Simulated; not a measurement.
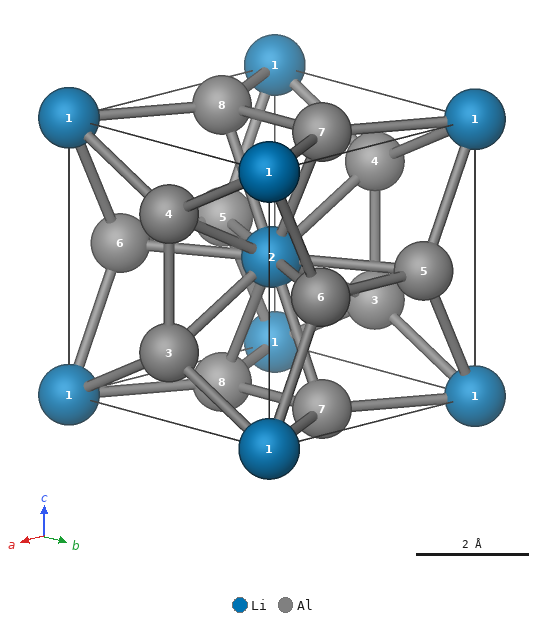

Figure 1. The structure as given in the input (ball-and-stick view of the cell of the calculation, seen at an oblique angle; atoms are numbered from 1 in the order of the input).

Single-point calculation of LiAl3

The run: single-point calculation of LiAl3 (8 atoms in the cell). Method and program: DFT PBE, scalar-relativistic, plane waves, PAW, no spin polarisation.

The structure was made by swapping elements on the sites of another compound; it need not be a known phase. It belongs to a series of runs on one base structure; here: A15 type (Pm-3n, No. 223); cell x1. Figures and captions count atoms from 1; the log counts them from 0 in places.

## Log
```
Engine: dft, x86_64-unknown-linux-gnu
Pseudopotentials: kind: paw
Pseudopotential: Li, paw, valence charge 3, recommended cutoff 420 eV (normal), Li.paw
Pseudopotential: Al, paw, valence charge 3, recommended cutoff 420 eV (normal), Al.paw
Functional definition: PBE
  parameter kappa = 0.804
  parameter beta = 0.06672455060314922
  exchange = pbe_x(kappa = kappa, mu = beta*pi^2/3)
  correlation = pbe_c(beta = beta)
Crystal: 8 atoms, lattice volume = 134.918 Å³
Basis set: ecut = 420 eV, 2601 PW (Γ), exchange–correlation on 72×72×72 points (8 copies of the dense FFT grid, shifted against one another)
Bands: 20, of which v1, the nominal top of the filled ones, is band 12 counted from 1 (11 counted from 0)
Symmetry: 48 space group operations
Space group: Pm-3n (ITA 223), of the structure as read, at distance tolerance 5.1e-5 Å
k-points: 20 of 216
Non-local potential: Li, projectors of the file, l = 0: 3, l = 1: 2, l = 2: 1
Non-local potential: Al, projectors of the file, l = 0: 2, l = 1: 2, l = 2: 1
PAW form: soft (Blöchl's): semilocal exchange-correlation on the pseudo side does not see the compensation charge
PAW one-centre angular grid: Li, 110 points (default); XC on 64 Gauss nodes
PAW one-centre angular grid: Al, 110 points (default); XC on 64 Gauss nodes
Initial density: superposition of atomic densities (neutral atoms: chi_scale 0, normalization atom), corrected by the library's trained network
Initial wavefunctions: pseudopotential atomic-orbital guess
Functional: x = pbe(κ = 0.804, μ = 0.2195149727645171), c = pbe(β = 0.06672455060314922)
SCF iter   1: F=—  HF=-3634.266545 eV  |F-HF|=—  |Δ(HF+E_count)|=         —  Δρ=1.61e-3  dr2=4.29e-3  ethr=1.77e-3  ⟨swp⟩=7.3  Hψ=2551  notcnv=0  defer=1
preconditioner: auto → Kerker (q_TF=auto, 2.046 Å⁻¹)  [metal: Δε(μ)=0.059 eV  Ē_g=6.367 eV  σ=0.100 eV  W_gap=0.33  n_scr=18 (ndim 8)  ℏωp=14.3 eV  f_vac=0.000  D(μ)=3.00/eV (n_scr^D=18)]
SCF iter   2: F=—  HF=-3634.265918 eV  |F-HF|=—  |Δ(HF+E_count)|=   6.27e-4  Δρ=1.01e-3  dr2=1.79e-3  ethr=1.79e-5  ⟨swp⟩=1.2  Hψ=564  notcnv=0  defer=1
SCF iter   3: F=—  HF=-3634.265408 eV  |F-HF|=—  |Δ(HF+E_count)|=   5.10e-4  Δρ=7.24e-5  dr2=7.18e-6  ethr=7.48e-6  ⟨swp⟩=2.5  Hψ=560  notcnv=0  defer=1
SCF iter   4: F=—  HF=-3634.265754 eV  |F-HF|=—  |Δ(HF+E_count)|=   3.46e-4  Δρ=3.00e-5  dr2=1.18e-6  ethr=2.99e-8  ⟨swp⟩=2.4  Hψ=583  notcnv=0  defer=1
iter 5 did not close the SCF: its close was put off for the readings that it lacked (scf_convergence_deferred on its scf_iter line)
SCF iter   5: F=-3634.265754 eV  HF=-3634.265754 eV  |F-HF|=1.11e-8  |Δ(HF+E_count)|=   1.61e-7  Δρ=5.08e-6  dr2=3.84e-8  ethr=4.92e-9  ⟨swp⟩=2.0  Hψ=387  notcnv=0  defer=1
SCF iter   6: F=-3634.265754 eV  HF=-3634.265754 eV  |F-HF|=1.38e-9  |Δ(HF+E_count)|=   7.97e-9  Δρ=9.53e-7  dr2=2.42e-9  ethr=1.60e-10  ⟨swp⟩=6.2  Hψ=1828  notcnv=0
SCF 1 converged in 6 iterations: F = -3634.265754 eV  dr2 = 2.42e-9
  greatest PAW one-centre occupation: 1.000 electrons in one spin orbital (limit 2), on the Li atom at site 1 (counted from 0), in its partial waves of l = 0
SCF converged after 6 iterations
Free energy (F): -3634.265754 eV
Harris-Foulkes:  -3634.265754 eV  (|F-HF|=1.38e-9)
Internal energy: -3634.251000 eV  (E = F + TS)
E sigma→0 (E₀):  -3634.258377 eV
Entropy (-TS):   -0.014755 eV (-1.844 meV/atom)
Fermi energy:    6.010454 eV
--- Per-component energies (eV) ---
  E_band       = -115.002812
  E_kinetic    = 174.668246
  E_local      = -199.337942  (includes V_loc(G=0)·N_el)
  E_nonlocal   = -2.627607
  E_hartree    = 78.571742
  E_xc         = -256.793325
  E_vxc        = -197.299898  (∫ρ·V_xc dr)
  E_paw        = -2846.208616  (= ΣΔE_a)
  E_vpaw       = -47.548677  (= ΣTr[D̂ρ^β])
  E_aug_tail   = 0.000006  (compensation charges beyond the density's cutoff)
  E_ewald      = -582.523504
  E_smearing   = -0.014755  (= −TS)
  E_closure    = -0.000000  (closes the sum)
  Σ components = -3634.265754   (vs F -3634.265754, Δ=0.00e0)
--- Forces (eV/Å), atoms counted from 1 ---
  atom   1  Li     0.00000000    -0.00000000    -0.00000000
  atom   2  Li     0.00000000    -0.00000000     0.00000000
  atom   3  Al    -0.00000000     0.00000000     0.00000000
  atom   4  Al    -0.00000000    -0.00000000     0.00000000
  atom   5  Al     0.00000000     0.00000000     0.00000000
  atom   6  Al     0.00000000    -0.00000000     0.00000000
  atom   7  Al    -0.00000000     0.00000000     0.00000000
  atom   8  Al     0.00000000    -0.00000000    -0.00000000
  max |Σ_I F_I| component: 6.36e-18 eV/Å
--- Stress (GPa, compression-positive) ---
       -0.088373       0.000000       0.000000
        0.000000      -0.088373       0.000000
       -0.000000       0.000000      -0.088373
  P = ⅓ Tr σ = -0.0884 GPa (-0.884 kbar)
--- Band table (eV; the first three rows and the last of 20) ---
  k-point 0: bands = ["-39.7335", "-39.7333", "-3.5570", "0.8730", "0.8730", "1.8840", "1.8840", "1.8840", "4.0989", "5.5375", "5.5375", "7.0844", "7.0844", "7.0844", "7.3437", "7.3437", "7.3437", "7.3453", "7.3453", "7.3453"]
  k-point 1: bands = ["-39.7335", "-39.7333", "-3.4134", "-0.1112", "1.0236", "2.0340", "2.0340", "2.7184", "4.4778", "4.6452", "5.1909", "5.6418", "5.6418", "7.3585", "7.3585", "7.4916", "7.6844", "8.3266", "9.1874", "9.1874"]
  k-point 2: bands = ["-39.7334", "-39.7333", "-2.9845", "-1.3033", "1.4727", "2.4820", "2.4820", "3.1133", "3.5769", "4.3044", "4.3044", "4.5700", "6.0390", "7.7808", "7.7808", "7.9307", "8.1818", "9.6643", "9.6643", "9.6818"]
  k-point 19: bands = ["-39.7334", "-39.7334", "-0.0266", "-0.0266", "-0.0266", "-0.0266", "-0.0266", "-0.0266", "2.4640", "2.4640", "9.9687", "9.9687", "9.9687", "9.9687", "9.9687", "9.9687", "10.6548", "10.6548", "10.6548", "10.6548"]
```

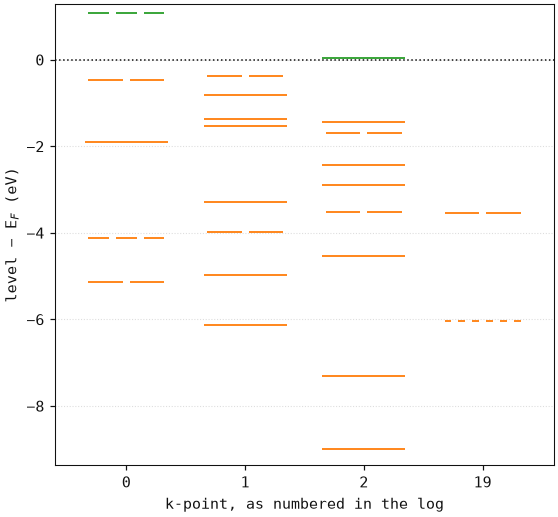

Figure 2. Kohn–Sham levels near the Fermi level (dotted) at the few k-points that the log prints; levels within 0.02 eV of each other stand side by side. The system is metallic on the full mesh.

The run was set up as follows.

## Input
```yaml
crystal:
  lattice:
    - [5.1288918594, 0.0, 0.0]
    - [0.0, 5.1288918594, 0.0]
    - [0.0, 0.0, 5.1288918594]
  atoms:
    - { symbol: Li, position: [0.0, 0.0, 1.0] }
    - { symbol: Li, position: [0.5, 0.5, 0.5] }
    - { symbol: Al, position: [0.0, 0.5, 0.25] }
    - { symbol: Al, position: [0.0, 0.5, 0.75] }
    - { symbol: Al, position: [0.25, 1.0, 0.5] }
    - { symbol: Al, position: [0.75, 1.0, 0.5] }
    - { symbol: Al, position: [0.5, 0.75, 1.0] }
    - { symbol: Al, position: [0.5, 0.25, 0.0] }
basis:
  ecutwfc: 420
kpoints:
  mp_grid: { grid: [6, 6, 6] }
hamiltonian:
  xc: pbe
scf:
  occupations: { method: gaussian, width: 0.1 }
output:
  forces: true
  stress: true
  eigenvalues: true
```

Launched with:
```bash
dft run input.yaml --threads 1 --pin off --max-ram 2560MiB --backend cpu --events-out ev --progress --plain --runs-dir out
```

## Key numbers

| quantity | value |
| --- | --- |
| outcome | converged |
| space group (tolerance 0.01 Å) | Pm-3n (223) |
| electrons treated | 24 |
| free energy | −3634.2658 eV |
| Fermi energy | 6.010 eV |
| gap on the k-point mesh | none (metallic) |
| pressure | −0.09 GPa |
| largest force (length of the vector) | under 0.001 eV/Å |
| hardware | 1 thread of Intel Xeon @ 2.50GHz (Skylake/Cascade Lake), 192 GiB of memory available, shared host |
| wall time | 4.5 s |
| peak memory | 0.42 GiB |
